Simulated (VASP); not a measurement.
# 1T-MnCl2 under 1T-ZrS2, AA in VASP, part 4 of 4

Aim: model 1T-MnCl2 under 1T-ZrS2, AA by a slab and find how far its highest filled level lies below the vacuum.

VASP 6.6.1; PBE with D3(BJ), spin-polarised from a ferromagnetic start; plane waves and PAW (Cl, Mn, S, Zr_sv).

Still holding for the runs below: The cell holds one magnetic atom, so no antiferromagnetic order fits into it.

So far. Step 3 (Going on with the relaxation): The run ended after 3 ionic steps, 0.001 eV below its first step, once forces and stress met EDIFFG = -0.02. Step 4 (Potential and states of the slab): The vacuum level lies 6.36 eV above the highest filled level at the upper face; the two faces differ by 0.09 eV, the step that the slab's dipole of 0.005 e·Å makes.

### Step 5. The slab in a field, field -0.1

A field across the slab, with the atoms held, gives the electronic response: the dipole changes linearly with the field, and the energy has a linear term from the slab's own dipole and a quadratic one from its polarisability.

The input, INCAR:

```
SYSTEM = ZrMnS2Cl2
PREC = Normal
ENCUT = 360
EDIFF = 1E-06
NELM = 120
ISMEAR = -1
SIGMA = 0.05
LREAL = .FALSE.
ALGO = Fast
GGA = PE
IVDW = 12
NBANDS = 31
ISPIN = 2
MAGMOM = 0.6 0.6 4 0.6 0.6 0.6
LMAXMIX = 4
LORBIT = 11
LWAVE = .FALSE.
LCHARG = .FALSE.
KPAR = 2
IDIPOL = 3
LDIPOL = .TRUE.
DIPOL = 0.5 0.5 0.489
EFIELD = -0.1
LVHAR = .TRUE.
```

The input, POSCAR:

```
ZrMnS2Cl2
1.0
    3.6473705875      0.0000000000      0.0000000000
   -1.8236852937      3.1587155857      0.0000000000
    0.0000000000      0.0000000000     26.1595386706
Cl Mn S Zr
2 1 2 1
Direct
    0.6666666667      0.3333333333      0.3250157519
    0.3333333333      0.6666666667      0.4318540186
    0.0000000000      0.0000000000      0.3786705695
    0.6666666667      0.3333333333      0.5430562207
    0.3333333333      0.6666666667      0.6543956123
    0.0000000000      0.0000000000      0.5986540074
```

The input, KPOINTS:

```
Automatic mesh
0
Gamma
12 12 1
0 0 0
```

Potentials, in the order of the species: Cl, Mn, S and Zr_sv (PBE family, release 64).

On the command line:

```
> mpirun -np 2 vasp_std
```

What it wrote:

```text
[... set-up lines as in an earlier step ...]
 entering main loop
       N       E                     dE             d eps       ncg     rms          rms(c)
DAV:   1     0.400867432141E+03    0.40087E+03   -0.15198E+04  2420   0.901E+02
DAV:   2     0.160549450561E+02   -0.38481E+03   -0.36840E+03  2992   0.277E+02
DAV:   3    -0.365941212141E+02   -0.52649E+02   -0.51512E+02  3564   0.103E+02
DAV:   4    -0.397601828961E+02   -0.31661E+01   -0.31370E+01  3819   0.296E+01
DAV:   5    -0.400118279575E+02   -0.25165E+00   -0.25148E+00  3861   0.450E+00    0.220E+01
RMM:   6    -0.606650446731E+02   -0.20653E+02   -0.42342E+01  2922   0.536E+01    0.620E+01
RMM:   7    -0.352012994865E+02    0.25464E+02   -0.76595E+00  3145   0.219E+01    0.166E+01
RMM:   8    -0.357133473218E+02   -0.51205E+00   -0.29044E+00  3374   0.722E+00    0.970E+00
RMM:   9    -0.374833758125E+02   -0.17700E+01   -0.25535E+00  3503   0.627E+00    0.200E+01
RMM:  10    -0.361240529429E+02    0.13593E+01   -0.94319E-01  3416   0.683E+00    0.584E+00
RMM:  11    -0.364207987400E+02   -0.29675E+00   -0.62177E-01  3583   0.304E+00    0.279E+00
RMM:  12    -0.365034979931E+02   -0.82699E-01   -0.13434E-01  3954   0.164E+00    0.183E+00
WARNING in EDDRMM: call to ZHEGV failed, returncode =   8  4     23
RMM:  13    -0.365920731335E+02   -0.88575E-01   -0.49952E-02  3812   0.994E-01    0.167E+00
RMM:  14    -0.367775164763E+02   -0.18544E+00   -0.71593E-02  3881   0.106E+00    0.130E+00
RMM:  15    -0.369378288571E+02   -0.16031E+00   -0.53012E-02  3977   0.920E-01    0.753E-01
RMM:  16    -0.370602497154E+02   -0.12242E+00   -0.41883E-02  3798   0.744E-01    0.457E-01
RMM:  17    -0.371285114842E+02   -0.68262E-01   -0.49849E-02  3782   0.738E-01    0.526E-01
RMM:  18    -0.371799127632E+02   -0.51401E-01   -0.23839E-02  4066   0.451E-01    0.509E-01
RMM:  19    -0.372068863288E+02   -0.26974E-01   -0.91788E-03  4147   0.281E-01    0.403E-01
RMM:  20    -0.372188805142E+02   -0.11994E-01   -0.37494E-03  4174   0.194E-01    0.342E-01
RMM:  21    -0.372342871633E+02   -0.15407E-01   -0.36740E-03  4139   0.180E-01    0.240E-01
RMM:  22    -0.372513544778E+02   -0.17067E-01   -0.23354E-03  4059   0.183E-01    0.916E-02
RMM:  23    -0.372577454342E+02   -0.63910E-02   -0.19254E-03  4161   0.135E-01    0.385E-02
RMM:  24    -0.372620790919E+02   -0.43337E-02   -0.76292E-04  4151   0.914E-02    0.357E-02
RMM:  25    -0.372674223890E+02   -0.53433E-02   -0.58886E-04  4075   0.809E-02    0.401E-02
RMM:  26    -0.372685623810E+02   -0.11400E-02   -0.38129E-04  3863   0.594E-02    0.326E-02
RMM:  27    -0.372698085333E+02   -0.12462E-02   -0.23902E-04  3696   0.511E-02    0.224E-02
WARNING in EDDRMM: call to ZHEGV failed, returncode =   8  4     24
RMM:  28    -0.372711381019E+02   -0.13296E-02   -0.19668E-04  3781   0.450E-02    0.130E-02
RMM:  29    -0.372718546305E+02   -0.71653E-03   -0.13405E-04  3687   0.383E-02    0.826E-03
WARNING in EDDRMM: call to ZHEGV failed, returncode =   8  4     15
RMM:  30    -0.372719811219E+02   -0.12649E-03   -0.95962E-05  3310   0.302E-02    0.580E-03
RMM:  31    -0.372721577606E+02   -0.17664E-03   -0.65074E-05  3324   0.270E-02    0.351E-03
WARNING in EDDRMM: call to ZHEGV failed, returncode =   6  3     16
RMM:  32    -0.372722156859E+02   -0.57925E-04   -0.51450E-05  3112   0.226E-02    0.313E-03
RMM:  33    -0.372722284255E+02   -0.12740E-04   -0.35269E-05  2945   0.199E-02    0.295E-03
RMM:  34    -0.372722314889E+02   -0.30635E-05   -0.25195E-05  2676   0.172E-02    0.326E-03
RMM:  35    -0.372722364991E+02   -0.50102E-05   -0.18099E-05  2526   0.145E-02    0.257E-03
RMM:  36    -0.372722391756E+02   -0.26765E-05   -0.13652E-05  2644   0.145E-02    0.158E-03
RMM:  37    -0.372722405207E+02   -0.13450E-05   -0.98986E-06  2396   0.125E-02    0.105E-03
RMM:  38    -0.372722427985E+02   -0.22779E-05   -0.73190E-06  2242   0.116E-02    0.828E-04
RMM:  39    -0.372722459738E+02   -0.31753E-05   -0.54791E-06  2138   0.100E-02    0.436E-04
WARNING in EDDRMM: call to ZHEGV failed, returncode =   8  4     30
RMM:  40    -0.372722472691E+02   -0.12953E-05   -0.40407E-06  1990   0.918E-03    0.739E-04
RMM:  41    -0.372722490075E+02   -0.17384E-05   -0.30787E-06  1978   0.855E-03    0.360E-04
WARNING in EDDRMM: call to ZHEGV failed, returncode =   8  4     29
RMM:  42    -0.372722497577E+02   -0.75014E-06   -0.25351E-06  1818   0.812E-03
   1 F= -.38821379E+02 E0= -.38821378E+02  d E =-.118063E-05  mag=     5.0000
```

The job ended after 3.8 min (2 MPI ranks of AMD EPYC 7R43, shared host; peak memory 0.63 GiB).

From OUTCAR (step 5):

```text
   NELECT =      45.0000    total number of electrons

 dipolmoment           0.000000      0.000000     -0.050200 electrons x Angstroem

 E-fermi :  -1.4134

 spin component 1
 k-point     1 :       0.0000    0.0000    0.0000
  band No.  band energies     occupation
    ...
     21      -2.6876      1.00000
     22      -2.0669      1.00000
     23      -2.0669      1.00000
     24      -1.9489      0.99998
     25      -1.9489      0.99998
     26      -0.2624      0.00000
     27      -0.2624      0.00000
     28       0.6367      0.00000
     29       1.9081      0.00000
     30       3.1650      0.00000
    ...

 k-point     2 :       0.0833    0.0000    0.0000
  band No.  band energies     occupation
    ...
     21      -2.5768      1.00000
     22      -2.4256      1.00000
     23      -2.1802      1.00000
     24      -2.1641      1.00000
     25      -2.0704      1.00000
     26      -0.1947      0.00000
     27      -0.0121      0.00000
     28       0.7478      0.00000
     29       2.1200      0.00000
     30       2.9605      0.00000
    ...

 Edisp (eV)   -1.54913

  Total      -0.07173    -0.07173    -0.00650    -0.00000     0.00000    -0.00000
  in kB      -0.38135    -0.38135    -0.03458    -0.00000     0.00000    -0.00000
  external pressure =       -0.27 kB  Pullay stress =        0.00 kB

 POSITION                                       TOTAL-FORCE (eV/Angst)
 -----------------------------------------------------------------------------------
      1.82369      1.05291      8.50226        -0.000000     -0.000000     -0.027326
     -0.00000      2.10581     11.29710         0.000000      0.000000     -0.033124
      0.00000      0.00000      9.90585         0.000000      0.000000      0.039937
      1.82369      1.05291     14.20610         0.000000     -0.000000     -0.020543
     -0.00000      2.10581     17.11869         0.000000     -0.000000      0.001360
      0.00000      0.00000     15.66051        -0.000000     -0.000000      0.039697
 -----------------------------------------------------------------------------------
    total drift:                               -0.000001     -0.000002     -0.008799

  FREE ENERGIE OF THE ION-ELECTRON SYSTEM (eV)
  ---------------------------------------------------
  free  energy   TOTEN  =       -38.8213786206 eV

  energy  without entropy=      -38.8213774400  energy(sigma->0) =      -38.82137803

 vacuum level on the upper side and lower side of the slab         5.201         3.457

 magnetization (x)
# of ion       s       p       d       tot
------------------------------------------
    1        0.009   0.094   0.000   0.103
    2        0.009   0.096   0.000   0.105
    3        0.031   0.024   4.372   4.427
    4        0.000   0.000   0.000   0.000
    5        0.000   0.000   0.000   0.000
    6        0.000   0.000   0.002   0.002
--------------------------------------------------
tot          0.050   0.215   4.374   4.638

[... 8 parts as in an earlier step ...]

[... 14 further parts left out ...]
```

Numbers from this step:

* electronic cycles: 42
* Fermi energy: -1.413 eV
* dipole moment: 0, 0, -0.0502 e·Å
* gap on the k-mesh: 1.1 eV
* least direct gap on the k-mesh: 1.284 eV

The planar average of the electrostatic potential oscillates, so the rows of the table below give means over windows of 2.5 Å about each position, cut where the curve ends. Its maxima inside the range that stand out by 2 % of the span (Å: eV): 6.3: 5.47, 9.3: -3.25, 10.5: -3.34, 12.8: 5.03, 14.8: -7.09, 16.5: -6.97, 25.4: 6.61. Its minima: 8.5: -9.78, 9.9: -4.80, 11.2: -9.82, 14.3: -10.3, 15.7: -14.2, 17.0: -10.2.

Zero at the Fermi level. The planar average of the electrostatic potential by height; means over each step:

```csv
height (Å),planar average of the electrostatic potential (eV)
0.0,4.93
2.5,5.11
5.0,5.36
7.5,0.668
10.0,-5.23
12.5,0.750
15.0,-10.1
17.5,-2.72
20.0,6.04
22.5,6.32
25.0,6.39
```

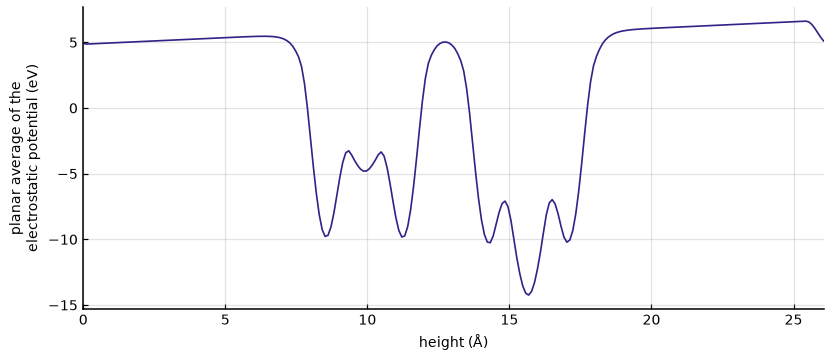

Planar average of the electrostatic potential, plotted against height.

VASP counts the dipole in electrons times Å, so a positive number points the physical dipole along −c. A positive EFIELD is likewise a physical field along −c.

Energy at zero smearing: -38.82138 eV.

### Step 6. The slab in a field, field 0.1

INCAR, as its differences from that of step 5:

```diff
@@ -22,3 +22,3 @@
 DIPOL = 0.5 0.5 0.489
-EFIELD = -0.1
+EFIELD = 0.1
 LVHAR = .TRUE.
```

POSCAR is that of step 5.

KPOINTS is that of step 5.

On the command line:

```
> mpirun -np 2 vasp_std
```

What it wrote:

```text
[... set-up lines as in an earlier step ...]
 entering main loop
       N       E                     dE             d eps       ncg     rms          rms(c)
DAV:   1     0.398953317879E+03    0.39895E+03   -0.15242E+04  2436   0.901E+02
DAV:   2     0.158917318058E+02   -0.38306E+03   -0.36666E+03  2908   0.276E+02
DAV:   3    -0.380712024594E+02   -0.53963E+02   -0.52404E+02  3604   0.103E+02
DAV:   4    -0.414697729212E+02   -0.33986E+01   -0.33505E+01  3768   0.298E+01
DAV:   5    -0.417384844189E+02   -0.26871E+00   -0.26824E+00  3941   0.490E+00    0.256E+01
RMM:   6    -0.134768871454E+03   -0.93030E+02   -0.15717E+02  3442   0.945E+01    0.112E+02
RMM:   7    -0.874060787143E+02    0.47363E+02   -0.27146E+01  3102   0.421E+01    0.617E+01
RMM:   8    -0.362693843107E+02    0.51137E+02   -0.24276E+01  3131   0.212E+01    0.187E+01
RMM:   9    -0.303410049389E+02    0.59284E+01   -0.32117E+00  3157   0.100E+01    0.194E+01
RMM:  10    -0.311905632183E+02   -0.84956E+00   -0.81590E-01  3581   0.456E+00    0.179E+01
RMM:  11    -0.337838836302E+02   -0.25933E+01   -0.17887E+00  3648   0.522E+00    0.119E+01
RMM:  12    -0.365779171122E+02   -0.27940E+01   -0.55126E+00  3989   0.798E+00    0.708E+00
RMM:  13    -0.362860428486E+02    0.29187E+00   -0.71353E-01  3892   0.381E+00    0.548E+00
RMM:  14    -0.364950308319E+02   -0.20899E+00   -0.19715E-01  4124   0.190E+00    0.494E+00
RMM:  15    -0.367056886850E+02   -0.21066E+00   -0.11768E-01  3882   0.148E+00    0.415E+00
RMM:  16    -0.368398979724E+02   -0.13421E+00   -0.21176E-01  3909   0.220E+00    0.294E+00
RMM:  17    -0.368278664374E+02    0.12032E-01   -0.43637E-02  3872   0.102E+00    0.251E+00
RMM:  18    -0.368638631723E+02   -0.35997E-01   -0.21505E-02  4014   0.640E-01    0.232E+00
RMM:  19    -0.369073565794E+02   -0.43493E-01   -0.71206E-02  4069   0.110E+00    0.159E+00
RMM:  20    -0.369549380458E+02   -0.47581E-01   -0.34550E-02  4137   0.706E-01    0.121E+00
RMM:  21    -0.369976268024E+02   -0.42689E-01   -0.19470E-02  4043   0.487E-01    0.867E-01
RMM:  22    -0.370842407085E+02   -0.86614E-01   -0.28274E-02  3935   0.560E-01    0.420E-01
RMM:  23    -0.371388387071E+02   -0.54598E-01   -0.14068E-02  4163   0.414E-01    0.326E-01
RMM:  24    -0.371771918550E+02   -0.38353E-01   -0.78704E-03  4187   0.325E-01    0.260E-01
RMM:  25    -0.372128524533E+02   -0.35661E-01   -0.59952E-03  4189   0.276E-01    0.201E-01
RMM:  26    -0.372395835080E+02   -0.26731E-01   -0.53540E-03  4175   0.240E-01    0.190E-01
RMM:  27    -0.372539197682E+02   -0.14336E-01   -0.33621E-03  4199   0.191E-01    0.160E-01
RMM:  28    -0.372678609101E+02   -0.13941E-01   -0.30429E-03  4180   0.196E-01    0.832E-02
RMM:  29    -0.372715825662E+02   -0.37217E-02   -0.21432E-03  4214   0.157E-01    0.371E-02
RMM:  30    -0.372725937537E+02   -0.10112E-02   -0.78224E-04  4183   0.102E-01    0.350E-02
WARNING in EDDRMM: call to ZHEGV failed, returncode =   6  3     11
RMM:  31    -0.372730699576E+02   -0.47620E-03   -0.52381E-04  4058   0.840E-02    0.253E-02
RMM:  32    -0.372732514246E+02   -0.18147E-03   -0.34651E-04  4094   0.666E-02    0.859E-03
RMM:  33    -0.372732795522E+02   -0.28128E-04   -0.18687E-04  3957   0.498E-02    0.971E-03
RMM:  34    -0.372732953998E+02   -0.15848E-04   -0.12961E-04  3718   0.414E-02    0.587E-03
RMM:  35    -0.372733018583E+02   -0.64585E-05   -0.85430E-05  3432   0.334E-02    0.574E-03
RMM:  36    -0.372733164031E+02   -0.14545E-04   -0.58525E-05  3347   0.287E-02    0.600E-03
RMM:  37    -0.372733350959E+02   -0.18693E-04   -0.40808E-05  3488   0.265E-02    0.506E-03
WARNING in EDDRMM: call to ZHEGV failed, returncode =   6  3     16
RMM:  38    -0.372733407439E+02   -0.56480E-05   -0.28440E-05  3027   0.223E-02    0.307E-03
RMM:  39    -0.372733441802E+02   -0.34363E-05   -0.19778E-05  2919   0.196E-02    0.300E-03
RMM:  40    -0.372733469470E+02   -0.27668E-05   -0.13331E-05  2596   0.174E-02    0.294E-03
RMM:  41    -0.372733481676E+02   -0.12206E-05   -0.10015E-05  2627   0.165E-02    0.275E-03
WARNING in EDDRMM: call to ZHEGV failed, returncode =   6  3      8
RMM:  42    -0.372733493037E+02   -0.11362E-05   -0.75302E-06  2480   0.156E-02    0.147E-03
RMM:  43    -0.372733504650E+02   -0.11612E-05   -0.51544E-06  2342   0.144E-02    0.150E-03
RMM:  44    -0.372733509498E+02   -0.48480E-06   -0.41543E-06  2175   0.130E-02
   1 F= -.38822480E+02 E0= -.38822475E+02  d E =-.881397E-05  mag=     4.9999
```

Run time: 3.7 min. Hardware: 2 MPI ranks; peak memory 0.64 GiB.

OUTCAR, selected parts (step 6):

```text
   NELECT =      45.0000    total number of electrons

 dipolmoment           0.000000      0.000000      0.061538 electrons x Angstroem

 E-fermi :  -1.4649

 spin component 1
 k-point     1 :       0.0000    0.0000    0.0000
  band No.  band energies     occupation
    ...
     21      -2.8289      1.00000
     22      -2.1260      1.00000
     23      -2.1260      1.00000
     24      -1.9339      0.99992
     25      -1.9339      0.99992
     26      -0.4210      0.00000
     27      -0.4210      0.00000
     28       0.4799      0.00000
     29       2.0480      0.00000
     30       3.1257      0.00000
    ...

 k-point     2 :       0.0833    0.0000    0.0000
  band No.  band energies     occupation
    ...
     21      -2.7111      1.00000
     22      -2.5822      1.00000
     23      -2.3279      1.00000
     24      -2.0617      0.99999
     25      -1.9667      0.99996
     26      -0.3534      0.00000
     27      -0.1708      0.00000
     28       0.5899      0.00000
     29       2.2558      0.00000
     30       2.7985      0.00000
    ...

 Edisp (eV)   -1.54913

  Total      -0.07598    -0.07598    -0.01193    -0.00000     0.00000     0.00000
  in kB      -0.40391    -0.40391    -0.06341    -0.00000     0.00000     0.00000
  external pressure =       -0.29 kB  Pullay stress =        0.00 kB

 POSITION                                       TOTAL-FORCE (eV/Angst)
 -----------------------------------------------------------------------------------
      1.82369      1.05291      8.50226         0.000000      0.000000      0.013392
     -0.00000      2.10581     11.29710         0.000000     -0.000000      0.006344
      0.00000      0.00000      9.90585         0.000000      0.000000     -0.052322
      1.82369      1.05291     14.20610         0.000000     -0.000000      0.009605
     -0.00000      2.10581     17.11869        -0.000000      0.000000      0.036832
      0.00000      0.00000     15.66051         0.000000      0.000000     -0.013850
 -----------------------------------------------------------------------------------
    total drift:                               -0.000001     -0.000002      0.019575

  FREE ENERGIE OF THE ION-ELECTRON SYSTEM (eV)
  ---------------------------------------------------
  free  energy   TOTEN  =       -38.8224798127 eV

  energy  without entropy=      -38.8224709987  energy(sigma->0) =      -38.82247541

 vacuum level on the upper side and lower side of the slab         3.562         5.129

 magnetization (x)
# of ion       s       p       d       tot
------------------------------------------
    1        0.009   0.097   0.000   0.105
    2        0.009   0.094   0.000   0.103
    3        0.031   0.024   4.372   4.427
    4        0.000  -0.000   0.000   0.000
    5        0.000   0.000   0.000   0.000
    6        0.000   0.000   0.002   0.003
--------------------------------------------------
tot          0.050   0.214   4.374   4.638

[... 8 parts as in an earlier step ...]

[... 14 further parts left out ...]
```

This step gave:

- electronic cycles: 44
- Fermi energy: -1.465 eV
- dipole moment: 0, 0, 0.06154 e·Å
- gap on the k-mesh: 0.9265 eV
- least direct gap on the k-mesh: 1.012 eV

The planar average of the electrostatic potential oscillates, so the rows of the table below give means over windows of 2.5 Å about each position, cut where the curve ends. Its maxima inside the range that stand out by 2 % of the span (Å: eV): 9.3: -3.06, 10.5: -3.20, 12.7: 5.04, 14.8: -7.18, 16.5: -7.09, 19.4: 5.60. Its minima: 8.5: -9.56, 9.9: -4.63, 11.2: -9.70, 14.3: -10.3, 15.7: -14.3, 17.0: -10.3, 25.4: 5.03.

Zero at the Fermi level. Table of planar average of the electrostatic potential by height; means over each step:

```csv
height (Å),planar average of the electrostatic potential (eV)
0.0,6.54
2.5,6.35
5.0,6.10
7.5,0.977
10.0,-5.06
12.5,0.779
15.0,-10.2
17.5,-2.87
20.0,5.54
22.5,5.32
25.0,5.24
```

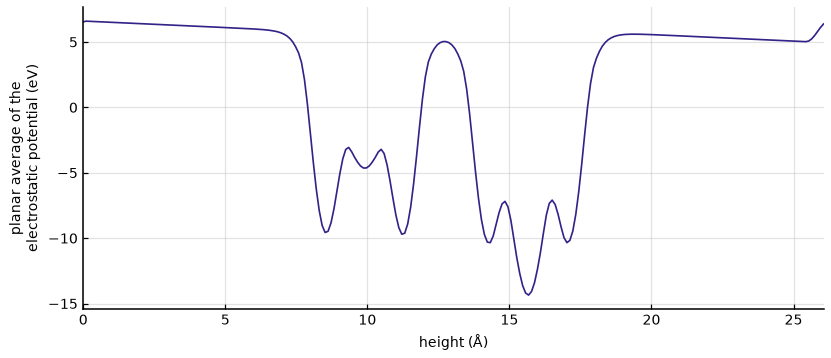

Planar average of the electrostatic potential against height.

Force by atom:

```csv
atom,x (eV/Å),y (eV/Å),z (eV/Å),size
Cl1,0.0000,0.0000,0.0134,0.0134
Cl2,0.0000,0.0000,0.0063,0.0063
Mn3,0.0000,0.0000,-0.0523,0.0523
S4,0.0000,0.0000,0.0096,0.0096
S5,0.0000,0.0000,0.0368,0.0368
Zr6,0.0000,0.0000,-0.0138,0.0138
```

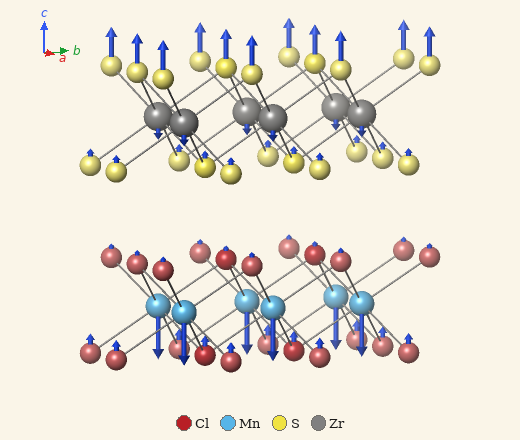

Force as arrows, the longest 0.0523 eV/Å. 1×2×1 cells are drawn. Some periodic images of atoms are drawn too.

Energy at zero smearing: -38.82248 eV.

### Step 7. Putting the energies together

This step: slab, PBE + D3(BJ); plane waves and PAW (VASP 6.6.1).

This step runs nothing: it gathers the runs above.

This step gave:

| Quantity | Value |
| --- | --- |
| polarisability per area of the slab or monolayer | 0.6983 Å |
| ionisation potential at the upper face | 6.358 eV |

VASP counts both for electrons: a positive EFIELD is a field along -c, and a positive dipole, in electrons times A, points along -c. Field, by row:

```csv
EFIELD (eV/Å),dipole along z (e Å),energy change (eV)
-0.1,-0.0502,-0.002234
0,0.005478,0
0.1,0.06154,-0.003331
```

The polarisability is the slope of the dipole against the field, as a volume for each unit of area.

### Step 8. Summary of results

| Quantity | Value |
| --- | --- |
| ionisation potential of the clean slab | 6.36 eV |
| polarisability per area of the slab or monolayer | 0.698 Å |

The ionisation potential is 6.36 eV at the upper face and 6.27 eV at the lower. The atom that ends on top (S) moved inwards by 0.04 Å, counted from the mean of all atoms. The largest moment is 4.43 μB. Semilocal band edges put the ionisation potential too low and the gap too small. The slab has a gap, so the level below the vacuum is counted from the highest filled level.

[Lines on the potential files, build, host, timing and source positions are cut from VASP's logs without a mark.]

[Logs are printed without paths, hosts, clocks, repeated set-up lines and the standing remarks that a program may print on its own settings, such as how far it seeks lower states.]

[Hosts, paths, dates, database ids (printed as entryN), source tags and the programs' standing remarks are cut or masked in the printed files.]

[Runs that stopped without an error message from VASP are left out.]

[In band tables of VASP the shares of atoms and orbitals are scaled to a sum of 1 inside the atoms' spheres.]
